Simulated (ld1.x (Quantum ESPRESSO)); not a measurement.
# He: generating and testing an ultrasoft potential

Aim: build the potential from the settings below, then test how well it stands in for the atom: other configurations, scattering, ghost states and the plane-wave cutoff that it needs.

Method: ld1.x (Quantum ESPRESSO) 7.5, PBEsol, scalar-relativistic.

## 1. The atom and the settings

Typed settings, in words:

```
element                 : helium (He, Z = 2)
type                    : ultrasoft
frozen core             : none
valence charge          : 2
reference configuration : 1s1 (charge +1)
partial waves           : 1s (bound): rcut 0.45, rcutus 0.60 bohr; 1s channel at 1.55 Ry: rcut 0.45, rcutus 0.60 bohr; 2p channel at 0.25 Ry: rcut 0.40, rcutus 0.50 bohr; 2p channel at 2.5 Ry: rcut 0.40, rcutus 0.50 bohr
local potential         : all-electron potential smoothed inside 0.50 bohr (lloc = -1)
core correction         : not asked for
augmentation charge     : PSQ, radius 0.35 bohr
```

An earlier all-electron run gives the scale for the radii.

All-electron outer shells of the reference configuration (PBEsol, scalar-relativistic, ld1.x):

| shell | level (eV) | outermost node (bohr) | outermost maximum (bohr) |
| --- | --- | --- | --- |
| 1s | -38.64 | – | 0.51 |
| 2p | -4.95 | – | 2.60 |

## 2. Generation

Input file He.in:

```
 &input
   title='He', zed=2., rel=1, dft='PBESOL', iswitch=3,
   config='1s1 2p-2',
   nld=2, rlderiv=0.65, eminld=-5.0, emaxld=5.0, deld=0.02
 /
 &inputp
   pseudotype=3, tm=.true., lloc=-1, rcloc=0.50,
   nlcc=.false.,
   which_augfun='PSQ', rmatch_augfun=0.35,
   file_pseudopw='He.UPF', file_wfcaegen='ae.wfc', file_wfcncgen='nc.wfc', file_beta='beta', file_chi='chi', file_wfcusgen='us.wfc'
 /
4
1S  1  0   1.00   0.00  0.45  0.60  0.0
1S  1  0   0.00   1.55  0.45  0.60  0.0
2P  2  1  -2.00   0.25  0.40  0.50  0.0
2P  2  1  -2.00   2.50  0.40  0.50  0.0
 &test
   configts(1)='1s1'
 /
```

On the command line:

```sh
$ ld1.x < He.in > He.out
```

The output, He.out (without the banner and most projector matrices):

```text
     Program LD1 v.7.5
     --------------------------- All-electron run ----------------------------

     He
     scalar relativistic calculation

     atomic number is  2.00
     dft =PBESOL   lsd =0 sic =0 latt =0  beta=0.20 tr2=1.0E-14
     Exchange-correlation= PBESOL
                           (   1   4  10   8   0   0   0)
     mesh = 985 r(mesh) = 100.16840 a.u. xmin = -7.00 dx = 0.01250
     1 Ry =  13.60569312 eV, c = 137.03599908

     n l     nl                  e(Ry)          e(Ha)          e(eV)
     1 0     1S 1( 1.00)        -2.8403        -1.4201       -38.6440

     final scf error:  2.1E-15 reached in  22 iterations

     Etot =      -3.761121 Ry,      -1.880561 Ha,     -51.172664 eV

     Ekin =       3.725088 Ry,       1.862544 Ha,      50.682401 eV
     Encl =      -7.718196 Ry,      -3.859098 Ha,    -105.011403 eV
     Eh   =       1.195453 Ry,       0.597727 Ha,      16.264973 eV
     Exc  =      -0.963467 Ry,      -0.481733 Ha,     -13.108635 eV

     normalization and overlap integrals

     s(1S/1S) =  1.000000  <r> =   0.7882  <r2> =    0.8385  r(max) =   0.5127

     ------------------------ End of All-electron run ------------------------

     --------------------- Generating US pseudopotential ---------------------

      Generating local potential from pseudized AE potential:
      Matching radius rcloc =   0.5000

      Local pseudo, rcloc= 0.500 Estimated cut-off energy=    90.10 Ry
      Wfc-us  1S rcutus= 0.596  Estimated cut-off energy=   126.97 Ry
      Wfc-us  1S rcutus= 0.596  Estimated cut-off energy=   141.76 Ry
      Wfc-us  2P rcutus= 0.500  Estimated cut-off energy=   273.83 Ry
      Wfc-us  2P rcutus= 0.500  Estimated cut-off energy=   276.11 Ry

     Q pseudized with Bessel functions
     Expected ecutrho=    1948.1451 due to l1=  1   l2=  1

     ------------------- End of pseudopotential generation -------------------

     [... the all-electron block is printed once more ...]


     Computing logarithmic derivative in   0.64605
     Computing logarithmic derivative in   0.64605
     Computing the partial wave expansion
     R is outside the sphere for l=    0 j= 0.00
     R is outside the sphere for l=    0 j= 0.00
     R is outside the sphere for l=    1 j= 0.00
     R is outside the sphere for l=    1 j= 0.00

     ---------------------- Testing the pseudopotential ----------------------

     He
     scalar relativistic calculation

     atomic number is  2.00   valence charge is  2.00
     dft =PBESOL   lsd =0 sic =0 latt =0  beta=0.20 tr2=1.0E-14
     mesh = 985 r(mesh) = 100.16840 xmin = -7.00 dx = 0.01250

     n l     nl             e AE (Ry)        e PS (Ry)    De AE-PS (Ry)
     1 0     1S   1( 1.00)       -2.84028       -2.84032        0.00004

     eps = 3.5E-15  iter =  3

     Etot =      -3.761121 Ry,      -1.880561 Ha,     -51.172664 eV
     Etotps =    -3.760974 Ry,      -1.880487 Ha,     -51.170661 eV

     Ekin =       3.353557 Ry,       1.676779 Ha,      45.627470 eV
     Encl =      -6.866985 Ry,      -3.433493 Ha,     -93.430092 eV
     Ehrt =       1.195201 Ry,       0.597600 Ha,      16.261535 eV
     Ecxc =      -0.963013 Ry,      -0.481506 Ha,     -13.102457 eV
     Epseu=      -0.479734 Ry,      -0.239867 Ha,      -6.527117 eV

     ---------------------- End of pseudopotential test ----------------------
```

Wall time 0.48 s (1 thread, shared host). This counts the later configuration tests of the new file too.

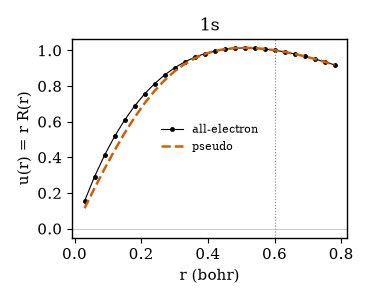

Bound waves of the atom and their pseudo partners (1s), with the matching radii dotted. The curves join 26 sampled radii.

## 3. Transferability test

Input file He.test.in:

```
 &input
   title='He', zed=2., rel=1, dft='PBESOL', iswitch=2,
   config='1s1 2p-2'
 /
 &test
   file_pseudo='He.UPF', nconf=3,
   configts(1)='1s1',
   configts(2)='1s2',
   configts(3)='1s1.5'
 /
```

On the command line:

```sh
$ ld1.x < He.test.in > He.test.out
```

He.test.out, the pseudopotential blocks, cut to the lines that bear on the results:

```text
     ---------------------- Testing the pseudopotential ----------------------

     He
     scalar relativistic calculation

     atomic number is  2.00   valence charge is  2.00
     dft =PBESOL   lsd =0 sic =0 latt =0  beta=0.20 tr2=1.0E-14
     mesh = 985 r(mesh) = 100.16840 xmin = -7.00 dx = 0.01250

     n l     nl             e AE (Ry)        e PS (Ry)    De AE-PS (Ry)
     1 0     1S   1( 1.00)       -2.84028       -2.84032        0.00004

     eps = 3.5E-15  iter =  3

     Etot =      -3.761121 Ry,      -1.880561 Ha,     -51.172664 eV
     Etotps =    -3.760974 Ry,      -1.880487 Ha,     -51.170661 eV

     Ekin =       3.353557 Ry,       1.676779 Ha,      45.627470 eV
     Encl =      -6.866985 Ry,      -3.433493 Ha,     -93.430092 eV
     Ehrt =       1.195201 Ry,       0.597600 Ha,      16.261535 eV
     Ecxc =      -0.963013 Ry,      -0.481506 Ha,     -13.102457 eV
     Epseu=      -0.479734 Ry,      -0.239867 Ha,      -6.527117 eV

     ---------------------- End of pseudopotential test ----------------------

     ---------------------- Testing the pseudopotential ----------------------

     He
     [...]
     n l     nl             e AE (Ry)        e PS (Ry)    De AE-PS (Ry)
     1 0     1S   1( 2.00)       -1.13916       -1.13927        0.00012

     eps = 5.4E-16  iter =  9

     Etot =      -5.715732 Ry,      -2.857866 Ha,     -77.766492 eV
     Etotps =    -5.715690 Ry,      -2.857845 Ha,     -77.765930 eV
     dEtot_ae =      -1.954610 Ry
     dEtot_ps =      -1.954716 Ry,   Delta E=       0.000106 Ry

     [...]
     ---------------------- End of pseudopotential test ----------------------

     ---------------------- Testing the pseudopotential ----------------------

     He
     [...]
     n l     nl             e AE (Ry)        e PS (Ry)    De AE-PS (Ry)
     1 0     1S   1( 1.50)       -1.93687       -1.93698        0.00011

     eps = 3.1E-15  iter =  7

     Etot =      -4.951728 Ry,      -2.475864 Ha,     -67.371690 eV
     Etotps =    -4.951625 Ry,      -2.475812 Ha,     -67.370288 eV
     dEtot_ae =      -1.190606 Ry
     dEtot_ps =      -1.190651 Ry,   Delta E=       0.000044 Ry

     [...]
     ---------------------- End of pseudopotential test ----------------------
```

Excitation and ionisation energies from 1s1, with the error of the potential.

| valence configuration | charge | ΔE all-electron (eV) | error AE − PS (meV) |
| --- | --- | --- | --- |
| 1s2 | 0 | -26.594 | +1.4 |
| 1s1.5 | +0.5 | -16.199 | +0.6 |

## 4. Scattering by logarithmic derivatives

Taken from the files of the generation run. The phase is arctan(r·u′/u) with u = r·R, unwrapped, with energies in Ry. A pole is an energy at which the radial function vanishes at the test radius. The pseudo phase is shifted by a multiple of π to meet the all-electron one at the reference energy. Levels narrower than the energy grid can be missing from the poles. The last column is the largest difference on the grid between −1 and +1 Ry.

| channel | radius (bohr) | reference (Ry) | poles AE | poles PS | window around the reference with phases within 0.05 rad (Ry) | largest difference near zero (rad) |
| --- | --- | --- | --- | --- | --- | --- |
| s | 0.65 | -2.84 | none | none | the whole range | 0.000 |
| p | 0.65 | 0.25 | none | none | the whole range | 0.000 |

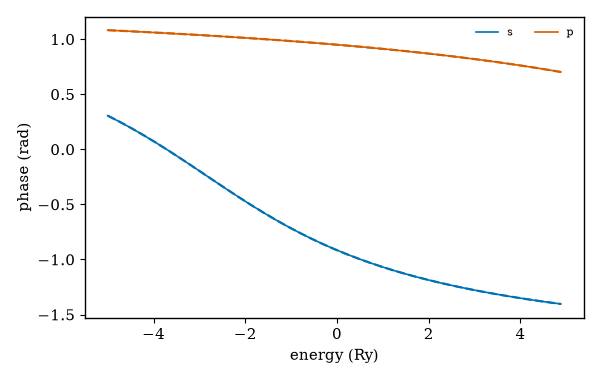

Phases by channel: all-electron solid, pseudo dashed.

## 5. Outcome

| quantity | value |
| --- | --- |
| cutoffs | not determined |
| bound ghosts | not determined |
| largest test error (AE − PS) | +1.4 meV, for 1s2 |
| largest phase difference near zero energy, channels read | 0.000 rad |
| density cutoff estimated by the generator | 1948 Ry |

**Reading.** By total energies transferability is very good: the largest error is 1.4 meV on 26.6 eV, for 1s2. Ghosts could not be judged. Near zero energy the phases of the channels with partial waves agree within 0.001 rad. These are tests on the free atom; a crystal test is still owed.
